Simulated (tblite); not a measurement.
**C₃H₁₀O₂Si₃: geometry relaxation (part 1 of 3)**

C₃H₁₀O₂Si₃, computed with GFN2-xTB geometry optimisation, gas phase (tblite 0.8.0).

It belongs to a series of runs on one base structure; here: H on C replaced by OCH3.

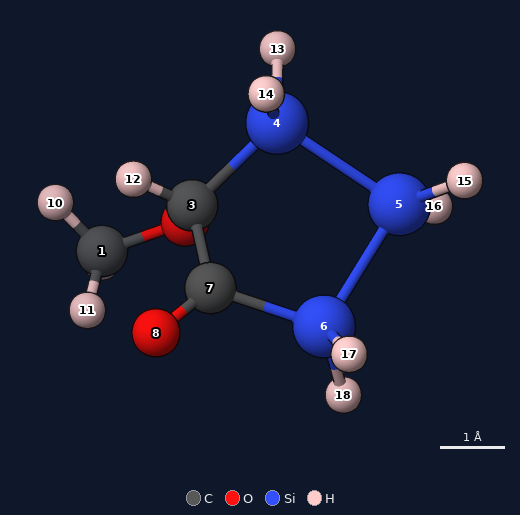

Fig. 1: The input geometry (ball-and-stick view, seen at a tilt; atoms are numbered from 1 in the order of the input).

**The input**
```
{"job": {"kind": "relax", "xc": "GFN2-xTB", "basis": "xTB"}, "charge": 0, "multiplicity": 1}
C      2.570500    -0.616800     0.914100
O      1.193000    -0.217000     1.038700
C      0.732100     0.522700    -0.078200
Si    -0.713800     1.723600     0.319800
Si    -2.504000     0.236000     0.406100
Si    -1.429800    -1.202600    -1.082400
C      0.309100    -0.449900    -1.178200
O      1.040300    -0.814100    -2.087500
H      2.850100    -1.172100     1.814500
H      3.202400     0.265200     0.837700
H      2.694900    -1.268000     0.046400
H      1.524300     1.157700    -0.471700
H     -0.521400     2.456300     1.616800
H     -0.905400     2.678300    -0.792500
H     -3.765800     0.831900    -0.142100
H     -2.698000    -0.366900     1.759300
H     -2.137600    -1.157800    -2.385600
H     -1.449700    -2.600300    -0.546700
```

The first line tells a small driver script what to run in tblite; the rest is the geometry in Å.

Hardware: 1 CPU thread, shared host.

Launch command:
```bash
OMP_NUM_THREADS=1 python <driver script> task.json out
```

**Log**
```
step      E/eV     max force
  0    -673.72161    1.759
  1    -673.82845    1.048
  2    -673.91229    0.820
  3    -673.94315    0.446
  4    -673.97485    0.489
  5    -673.99507    0.449
  6    -674.02969    0.552
  7    -674.05985    0.505
  8    -674.08261    0.293
  9    -674.09517    0.275
 10    -674.10501    0.253
 11    -674.11385    0.223
 12    -674.12097    0.215
 13    -674.12658    0.199
 14    -674.13175    0.255
 15    -674.13716    0.248
 16    -674.14247    0.191
 17    -674.14697    0.212
 18    -674.15088    0.208
 19    -674.15534    0.194
 20    -674.16111    0.177
 21    -674.16825    0.274
 22    -674.17593    0.281
 23    -674.18283    0.230
 24    -674.18857    0.176
 25    -674.19402    0.230
 26    -674.20042    0.248
 27    -674.20818    0.230
 28    -674.21675    0.232
 29    -674.22516    0.199
 30    -674.23372    0.229
 31    -674.24250    0.217
 32    -674.25085    0.250
 33    -674.25879    0.256
 34    -674.26641    0.245
 35    -674.27463    0.257
 36    -674.28569    0.324
 37    -674.30024    0.416
 38    -674.30029    1.011
 39    -674.32352    0.280
 40    -674.33337    0.308
 41    -674.34793    0.223
 42    -674.35417    0.223
 43    -674.37179    0.287
 44    -674.38179    0.302
 45    -674.39196    0.218
 46    -674.39814    0.227
 47    -674.40477    0.287
 48    -674.41193    0.302
 49    -674.41934    0.235
 50    -674.42325    0.480
 51    -674.42653    0.115
 52    -674.42843    0.098
 53    -674.43084    0.102
 54    -674.43233    0.091
 55    -674.43450    0.097
 56    -674.43555    0.099
 57    -674.43620    0.082
 58    -674.43691    0.085
 59    -674.43800    0.074
 60    -674.43930    0.084
 61    -674.44056    0.118
 62    -674.44163    0.109
 63    -674.44256    0.111
 64    -674.44343    0.090
 65    -674.44427    0.072
 66    -674.44506    0.078
 67    -674.44579    0.074
 68    -674.44644    0.080
 69    -674.44698    0.057
 70    -674.44746    0.053
 71    -674.44797    0.062
 72    -674.44859    0.080
 73    -674.44924    0.082
 74    -674.44982    0.061
 75    -674.45030    0.064
 76    -674.45078    0.057
 77    -674.45133    0.067
 78    -674.45191    0.075
 79    -674.45247    0.065
 80    -674.45293    0.046
 81    -674.45326    0.044
 82    -674.45351    0.049
 83    -674.45375    0.057
 84    -674.45402    0.060
 85    -674.45440    0.051
 86    -674.45484    0.052
 87    -674.45519    0.036
 88    -674.45538    0.029
 89    -674.45549    0.027
 90    -674.45560    0.023
 91    -674.45571    0.026
 92    -674.45583    0.025
 93    -674.45594    0.019
 94    -674.45603    0.020
 95    -674.45610    0.017
 96    -674.45614    0.014
 97    -674.45618    0.015
 98    -674.45621    0.012
 99    -674.45624    0.009
```

**Trajectory as extended XYZ (Å, eV, eV/Å), 27 of the 100 frames kept, from step=0 to step=99**
```
18
Properties=species:S:1:pos:R:3:forces:R:3 step=0 energy=-673.72161
C     2.5705   -0.6168    0.9141   -0.8450  -0.0690   0.2080
O     1.1930   -0.2170    1.0387    0.5070  -0.0960   0.1540
C     0.7321    0.5227   -0.0782   -0.0290   0.3050  -0.6180
Si   -0.7138    1.7236    0.3198   -0.7160   0.2890   1.0930
Si   -2.5040    0.2360    0.4061    0.0720  -0.0150  -0.0460
Si   -1.4298   -1.2026   -1.0824   -1.5250  -0.7240   0.4930
C     0.3091   -0.4499   -1.1782    0.5970  -0.5920  -0.5960
O     1.0403   -0.8141   -2.0875   -0.1120   0.6050   0.5980
H     2.8501   -1.1721    1.8145   -0.2820   0.1150  -0.0910
H     3.2024    0.2652    0.8377    0.1290   0.1090  -0.1370
H     2.6949   -1.2680    0.0464    0.0950   0.0770  -0.0800
H     1.5243    1.1577   -0.4717    0.5850   0.0020  -0.1170
H    -0.5214    2.4563    1.6168    0.2620  -0.1940  -0.6630
H    -0.9054    2.6783   -0.7925    0.3290  -0.0870   0.1500
H    -3.7658    0.8319   -0.1421    0.3420  -0.2840   0.4150
H    -2.6980   -0.3669    1.7593   -0.1900   0.2850  -0.4690
H    -2.1376   -1.1578   -2.3856    0.4970  -0.1520   0.1230
H    -1.4497   -2.6003   -0.5467    0.2840   0.4240  -0.4180
18
Properties=species:S:1:pos:R:3:forces:R:3 step=4 energy=-673.97485
C     2.5441   -0.6109    0.9128   -0.3130   0.0130   0.0390
O     1.1885   -0.1991    1.0313    0.0970   0.0600  -0.0280
C     0.7260    0.5448   -0.1044   -0.0410   0.0430  -0.1370
Si   -0.7520    1.7223    0.3641    0.2720  -0.0020   0.0590
Si   -2.4987    0.2364    0.4054   -0.0060   0.0210   0.0560
Si   -1.5100   -1.2271   -1.0485    0.2630  -0.0960  -0.0550
C     0.3017   -0.4812   -1.1832   -0.2460   0.2910   0.3070
O     1.0555   -0.7813   -2.0746    0.0580  -0.0830  -0.1790
H     2.8175   -1.1644    1.8129   -0.2460   0.0640  -0.0090
H     3.2013    0.2587    0.8272    0.0310   0.0830  -0.0400
H     2.6984   -1.2580    0.0443   -0.0610   0.0170  -0.0540
H     1.5673    1.1511   -0.4844   -0.0900  -0.1540  -0.0820
H    -0.4867    2.4610    1.5916    0.2290   0.0900  -0.0040
H    -0.8734    2.6651   -0.7657    0.1400  -0.0140   0.1270
H    -3.7449    0.8086   -0.1031   -0.1460  -0.0170   0.1380
H    -2.7226   -0.3436    1.7256   -0.2170   0.0160   0.0830
H    -2.0968   -1.1763   -2.3871    0.1600  -0.1330  -0.1100
H    -1.4237   -2.5998   -0.5758    0.1170  -0.2000  -0.1100
18
Properties=species:S:1:pos:R:3:forces:R:3 step=8 energy=-674.08261
C     2.4963   -0.5914    0.9020    0.1020  -0.0320   0.0280
O     1.1629   -0.1537    1.0130    0.0050  -0.1150   0.1090
C     0.7153    0.5679   -0.1347    0.0850  -0.0340   0.1320
Si   -0.7153    1.7153    0.4026   -0.1030   0.2310   0.1470
Si   -2.4898    0.2381    0.4168    0.0080  -0.1170   0.0050
Si   -1.4961   -1.2602   -1.0392    0.0240  -0.1200  -0.0280
C     0.2719   -0.4566   -1.1691    0.1710  -0.0990  -0.2140
O     1.0321   -0.7606   -2.0622   -0.1370  -0.1060  -0.1390
H     2.7171   -1.1425    1.8139   -0.0110  -0.0130   0.0240
H     3.1903    0.2569    0.8123   -0.1060   0.0270   0.0840
H     2.6735   -1.2409    0.0356   -0.2190  -0.0160   0.0220
H     1.5821    1.1114   -0.5294   -0.0590   0.1730  -0.1680
H    -0.3830    2.4990    1.5878    0.1670  -0.0370   0.0450
H    -0.8070    2.6569   -0.7097   -0.0360   0.2220  -0.1490
H    -3.7721    0.7866   -0.0317   -0.0400   0.0640  -0.0340
H    -2.8081   -0.3215    1.7275   -0.0370  -0.0530   0.1390
H    -2.0130   -1.2327   -2.4171    0.1090  -0.0720   0.0740
H    -1.3659   -2.6655   -0.6301    0.0780   0.1000  -0.0760
18
Properties=species:S:1:pos:R:3:forces:R:3 step=11 energy=-674.11385
C     2.4890   -0.5908    0.9048   -0.0460  -0.0310   0.0500
O     1.1582   -0.1529    1.0183   -0.0900   0.1140  -0.0870
C     0.7192    0.5699   -0.1333   -0.0820   0.0120  -0.1400
Si   -0.7124    1.7364    0.4195   -0.0790  -0.0540  -0.2010
Si   -2.4885    0.2256    0.4228   -0.0390  -0.0080   0.0650
Si   -1.4811   -1.2767   -1.0404   -0.0450   0.1590   0.1010
C     0.2759   -0.4556   -1.1784   -0.0270  -0.1070   0.0390
O     1.0146   -0.7708   -2.0839    0.0170   0.0390  -0.0990
H     2.6920   -1.1404    1.8188    0.1160  -0.0820   0.0550
H     3.1764    0.2615    0.8189   -0.0330  -0.0250   0.0520
H     2.6406   -1.2399    0.0351   -0.0650  -0.0260   0.0280
H     1.5733    1.1197   -0.5575   -0.0540   0.0730   0.0690
H    -0.3334    2.5066    1.5967    0.1350  -0.0080   0.0690
H    -0.7949    2.6811   -0.7099   -0.0400   0.0710   0.0620
H    -3.7832    0.7887   -0.0179    0.1590  -0.0240  -0.0060
H    -2.8343   -0.3228    1.7455    0.0520   0.0070  -0.0530
H    -1.9795   -1.2569   -2.4191    0.0320  -0.0480  -0.0160
H    -1.3405   -2.6766   -0.6515    0.0910  -0.0620   0.0110
18
Properties=species:S:1:pos:R:3:forces:R:3 step=15 energy=-674.13716
C     2.4663   -0.5935    0.9161   -0.0730   0.0310  -0.0110
O     1.1375   -0.1297    1.0106   -0.0290  -0.0060   0.0690
C     0.7069    0.5731   -0.1601    0.0240   0.0050   0.0570
Si   -0.7177    1.7469    0.4105    0.0960   0.0020   0.0620
Si   -2.4859    0.2190    0.4397    0.1340   0.0580  -0.0050
Si   -1.4787   -1.2768   -1.0243    0.0470  -0.1430  -0.0440
C     0.2776   -0.4694   -1.1869   -0.0200   0.0970  -0.0900
O     0.9982   -0.7682   -2.1139   -0.0340   0.0300   0.0190
H     2.6873   -1.1509    1.8279   -0.1090   0.0440  -0.0650
H     3.1584    0.2557    0.8340   -0.0030  -0.0610   0.0020
H     2.6025   -1.2431    0.0436    0.0020   0.0000   0.0520
H     1.5562    1.1400   -0.5678   -0.0020   0.0060  -0.0090
H    -0.2689    2.4989    1.5988   -0.0150  -0.1660  -0.1830
H    -0.7945    2.7175   -0.6961   -0.0710   0.0530   0.0510
H    -3.7642    0.7869   -0.0095   -0.0080   0.0320  -0.0670
H    -2.8456   -0.3244    1.7532    0.0530  -0.0390   0.0550
H    -1.9438   -1.2866   -2.4195   -0.0200   0.0020   0.0630
H    -1.3003   -2.6893   -0.6683    0.0290   0.0560   0.0460
18
Properties=species:S:1:pos:R:3:forces:R:3 step=19 energy=-674.15534
C     2.4305   -0.5908    0.9243    0.0340  -0.0300  -0.0020
O     1.1103   -0.1079    1.0128    0.0190  -0.0220  -0.0700
C     0.7005    0.5778   -0.1755    0.0310   0.0230  -0.0370
Si   -0.7064    1.7508    0.3992   -0.0890  -0.0110  -0.0810
Si   -2.4598    0.2225    0.4542   -0.0760  -0.1020  -0.0400
Si   -1.4653   -1.2948   -1.0153    0.0020   0.0790   0.0380
C     0.2711   -0.4589   -1.2058    0.0290   0.0100   0.0640
O     0.9803   -0.7547   -2.1418    0.0220   0.0890  -0.0420
H     2.6542   -1.1529    1.8278   -0.1610  -0.0080   0.1080
H     3.1423    0.2390    0.8467   -0.0010   0.0490  -0.0350
H     2.5671   -1.2474    0.0603   -0.0410  -0.0140  -0.0600
H     1.5431    1.1566   -0.5761    0.0980  -0.0630  -0.0140
H    -0.2098    2.4582    1.5705    0.0560   0.0360   0.1380
H    -0.8139    2.7610   -0.6675   -0.0530   0.0110   0.0060
H    -3.7392    0.7903   -0.0175    0.0900  -0.0190  -0.0060
H    -2.8370   -0.3324    1.7664    0.0920   0.0340  -0.0570
H    -1.9219   -1.3130   -2.4085   -0.0880  -0.0050  -0.0060
H    -1.2550   -2.6973   -0.6658    0.0360  -0.0570   0.0960
18
Properties=species:S:1:pos:R:3:forces:R:3 step=23 energy=-674.18283
C     2.3834   -0.5952    0.9343   -0.0960  -0.0400   0.0250
O     1.0736   -0.0842    0.9977   -0.0250   0.0940  -0.1090
C     0.7053    0.5960   -0.2040   -0.0500   0.0400  -0.1680
Si   -0.7086    1.7583    0.3733    0.1070   0.0920   0.1810
Si   -2.4284    0.1984    0.4561    0.0480   0.0050  -0.0500
Si   -1.4392   -1.3173   -0.9967    0.1470  -0.0870  -0.0500
C     0.2727   -0.4342   -1.2283    0.0590  -0.0530  -0.0520
O     0.9579   -0.6958   -2.1937   -0.0300   0.0790  -0.0570
H     2.5374   -1.1519    1.8564    0.0740  -0.0040   0.0050
H     3.1164    0.2205    0.8539   -0.0570  -0.0880   0.0570
H     2.5049   -1.2589    0.0713    0.0370  -0.0340   0.0410
H     1.5646    1.1586   -0.5945    0.0360  -0.0510   0.0180
H    -0.1149    2.3899    1.5531   -0.0920   0.0470   0.0530
H    -0.8709    2.8315   -0.6204    0.0020  -0.0470  -0.0310
H    -3.6758    0.7923   -0.0410   -0.0980  -0.0160   0.0000
H    -2.7831   -0.3366    1.7732    0.0050   0.0070   0.0450
H    -1.9279   -1.3515   -2.3822   -0.0570  -0.0430   0.0620
H    -1.1762   -2.7134   -0.6203   -0.0090   0.1000   0.0300
18
Properties=species:S:1:pos:R:3:forces:R:3 step=27 energy=-674.20818
C     2.3197   -0.6062    0.9463    0.0100   0.0190  -0.0010
O     1.0299   -0.0446    0.9627   -0.0460  -0.1220   0.0790
C     0.7036    0.6222   -0.2604    0.1160  -0.0420   0.1310
Si   -0.6892    1.7830    0.3867   -0.0380  -0.0750  -0.1090
Si   -2.3919    0.1808    0.4484    0.0300   0.1110   0.0570
Si   -1.3839   -1.3470   -0.9897   -0.1050   0.1400   0.0610
C     0.2855   -0.4187   -1.2655    0.0040   0.1360  -0.1850
O     0.9355   -0.6289   -2.2672    0.0280   0.0100  -0.1430
H     2.4482   -1.1508    1.8814   -0.0390   0.0010  -0.0500
H     3.0790    0.1833    0.8760    0.0090  -0.0070   0.0420
H     2.4560   -1.2798    0.0925   -0.0420  -0.0600   0.0720
H     1.5943    1.1503   -0.6185   -0.0070   0.0990  -0.1100
H    -0.0494    2.3580    1.5670   -0.0820   0.1020   0.0600
H    -0.9112    2.8748   -0.5833    0.0600  -0.0880   0.0620
H    -3.6461    0.7834   -0.0525    0.0450  -0.1090   0.0600
H    -2.7414   -0.3339    1.7849    0.0150   0.0450  -0.1050
H    -1.9422   -1.4027   -2.3464   -0.0030  -0.0730   0.0250
H    -1.1051   -2.7168   -0.5741    0.0460  -0.0850   0.0540
18
Properties=species:S:1:pos:R:3:forces:R:3 step=30 energy=-674.23372
C     2.2556   -0.6176    0.9590    0.1110  -0.0820   0.0590
O     0.9822   -0.0273    0.9349    0.1100  -0.1260  -0.1570
C     0.7206    0.6429   -0.3016   -0.0170  -0.0620  -0.1280
Si   -0.6682    1.7969    0.3921    0.1020  -0.1000  -0.0720
Si   -2.3446    0.1845    0.4447   -0.0390   0.0130   0.0450
Si   -1.3387   -1.3596   -0.9771    0.0020   0.0870   0.0640
C     0.3005   -0.3806   -1.3368   -0.0740   0.0630   0.0970
O     0.9189   -0.5522   -2.3658   -0.0610   0.1190   0.0010
H     2.3566   -1.1500    1.8986   -0.0840  -0.1000   0.1500
H     3.0428    0.1407    0.9070    0.0280   0.1270  -0.0250
H     2.4068   -1.3140    0.1285   -0.0990  -0.0480  -0.0320
H     1.6269    1.1557   -0.6552   -0.0940   0.0590   0.0870
H    -0.0184    2.3421    1.5885   -0.1140   0.0650  -0.0710
H    -0.9452    2.8975   -0.5401    0.0850   0.0340  -0.0220
H    -3.6137    0.7550   -0.0588    0.0690  -0.0900   0.0610
H    -2.6892   -0.3241    1.7802   -0.0080   0.0200  -0.0350
H    -1.9690   -1.4642   -2.2984    0.0420  -0.0970   0.0090
H    -1.0326   -2.7194   -0.5113    0.0410   0.1180  -0.0320
18
Properties=species:S:1:pos:R:3:forces:R:3 step=34 energy=-674.26641
C     2.2131   -0.6451    0.9810   -0.0550  -0.0200  -0.0600
O     0.9507   -0.0371    0.8810   -0.0340  -0.0120   0.0640
C     0.7356    0.6518   -0.3573    0.0030   0.0260   0.1480
Si   -0.6273    1.7976    0.3849   -0.1090   0.1310  -0.0380
Si   -2.2983    0.1921    0.4535    0.0330  -0.0750   0.0110
Si   -1.2959   -1.3548   -0.9560    0.0140  -0.0230  -0.1100
C     0.2995   -0.3349   -1.4027    0.0370  -0.0630  -0.0870
O     0.8777   -0.4518   -2.4648   -0.2090   0.0880   0.0920
H     2.2507   -1.1668    1.9395   -0.0220   0.0790  -0.0880
H     3.0074    0.1155    0.9366   -0.0460  -0.1670   0.0050
H     2.3413   -1.3610    0.1626    0.1770  -0.0410   0.0290
H     1.6384    1.1806   -0.6808    0.0520  -0.0110   0.0550
H    -0.0090    2.3515    1.5938   -0.0250  -0.0040  -0.0940
H    -0.9442    2.9249   -0.5028    0.1020   0.0150  -0.0620
H    -3.5802    0.7059   -0.0450   -0.0650   0.0390  -0.0350
H    -2.6540   -0.3111    1.7782   -0.0010  -0.0440   0.1370
H    -1.9695   -1.5560   -2.2471    0.0680  -0.0390   0.0300
H    -0.9449   -2.6950   -0.4663    0.0800   0.1210   0.0050
18
Properties=species:S:1:pos:R:3:forces:R:3 step=38 energy=-674.30029
C     2.0413   -0.7215    1.0170   -0.1220   0.0160   0.0310
O     0.8386   -0.0331    0.7703    0.0900  -0.1140  -0.0340
C     0.7555    0.6943   -0.4632    0.0210  -0.1160  -0.0270
Si   -0.5792    1.8571    0.3346   -0.2950  -0.1300  -0.0330
Si   -2.1699    0.1568    0.4895   -0.3400   0.0830   0.0420
Si   -1.1615   -1.3740   -0.9396    0.0020   0.0560  -0.0340
C     0.2841   -0.2259   -1.5495    0.2690   0.3300  -0.6400
O     0.6836   -0.1576   -2.7071   -0.4040  -0.0340   0.9260
H     1.9261   -1.1727    2.0119    0.1210   0.0680  -0.3100
H     2.8890   -0.0268    1.0120    0.0110  -0.0320   0.0760
H     2.2214   -1.4922    0.2580   -0.0310  -0.0250   0.0860
H     1.6830    1.2267   -0.7130   -0.0620  -0.2280   0.0710
H     0.0995    2.3154    1.5382    0.0810   0.1240   0.0960
H    -0.9303    3.0662   -0.4187    0.0940  -0.0470  -0.1640
H    -3.4823    0.6192   -0.0405    0.1650  -0.0470   0.0960
H    -2.5471   -0.3084    1.8476    0.1540   0.0730  -0.2170
H    -1.9233   -1.8159   -2.1141    0.0910   0.0590  -0.0240
H    -0.6373   -2.6013   -0.3452    0.1540  -0.0360   0.0600
18
Properties=species:S:1:pos:R:3:forces:R:3 step=42 energy=-674.35417
C     2.0645   -0.7396    1.0006    0.0410   0.0000   0.0590
O     0.8491   -0.0809    0.7722   -0.0230  -0.0260   0.0220
C     0.7558    0.6841   -0.4304   -0.0910   0.0420   0.0120
Si   -0.6178    1.8433    0.3274    0.1090   0.0650   0.0480
Si   -2.2106    0.1566    0.4927    0.0820  -0.0030  -0.1130
Si   -1.1760   -1.3452   -0.9456   -0.0080  -0.1930   0.0250
C     0.2695   -0.1944   -1.5300   -0.1810   0.0080  -0.0970
O     0.6385   -0.1233   -2.6844    0.0090   0.1300   0.0420
H     1.9573   -1.1747    1.9908    0.1120  -0.1760   0.0530
H     2.9055   -0.0390    1.0100    0.0110   0.0900  -0.0200
H     2.2793   -1.5191    0.2602   -0.1400   0.0180  -0.0090
H     1.6878    1.2018   -0.6738    0.0150  -0.0530   0.0530
H     0.0271    2.3750    1.5335    0.0170  -0.0380  -0.0220
H    -0.8606    3.0375   -0.4899   -0.0100  -0.0530  -0.1570
H    -3.5051    0.6051   -0.0209   -0.2010   0.0900  -0.0330
H    -2.5418   -0.3021    1.8448    0.0580  -0.0150   0.0550
H    -1.9100   -1.8207   -2.1300    0.1140   0.1130   0.0460
H    -0.6215   -2.5578   -0.3385    0.0860   0.0000   0.0390
18
Properties=species:S:1:pos:R:3:forces:R:3 step=46 energy=-674.39814
C     2.0615   -0.7702    1.0069   -0.0730  -0.0380   0.0010
O     0.8292   -0.1340    0.7671   -0.0210  -0.0060   0.0890
C     0.7365    0.6805   -0.4100    0.0800  -0.1250   0.0560
Si   -0.6275    1.8634    0.3081   -0.0100  -0.0150  -0.0540
Si   -2.2262    0.1550    0.4796   -0.0250   0.1180   0.0000
Si   -1.1608   -1.3590   -0.9310    0.0750   0.0730   0.0590
C     0.2112   -0.1373   -1.5442    0.2080  -0.0770   0.0460
O     0.5524   -0.0015   -2.7019   -0.1260   0.1110   0.1250
H     1.9734   -1.2287    1.9933    0.0130   0.0390  -0.0200
H     2.8959   -0.0550    1.0166   -0.1370  -0.0430  -0.0510
H     2.2705   -1.5592    0.2747   -0.0160   0.1000  -0.0880
H     1.6903    1.1696   -0.6250   -0.0480   0.0060  -0.0550
H    -0.0050    2.4149    1.5152    0.0160  -0.0120   0.0000
H    -0.7945    3.0188   -0.5921   -0.0440  -0.1140  -0.0080
H    -3.5508    0.6018   -0.0059    0.0640  -0.0230   0.0640
H    -2.4955   -0.2987    1.8594    0.0340   0.0490  -0.1270
H    -1.8548   -1.8429   -2.1248    0.0040  -0.0260  -0.0220
H    -0.5146   -2.5112   -0.2977    0.0080  -0.0160  -0.0150
```

Timing: the GFN2-xTB geometry optimisation behind this (18 atoms in its input) needed 0.99 s of wall time on one thread of Arm Neoverse V1, with a peak memory of 0.18 GiB. The machine was shared with other jobs.
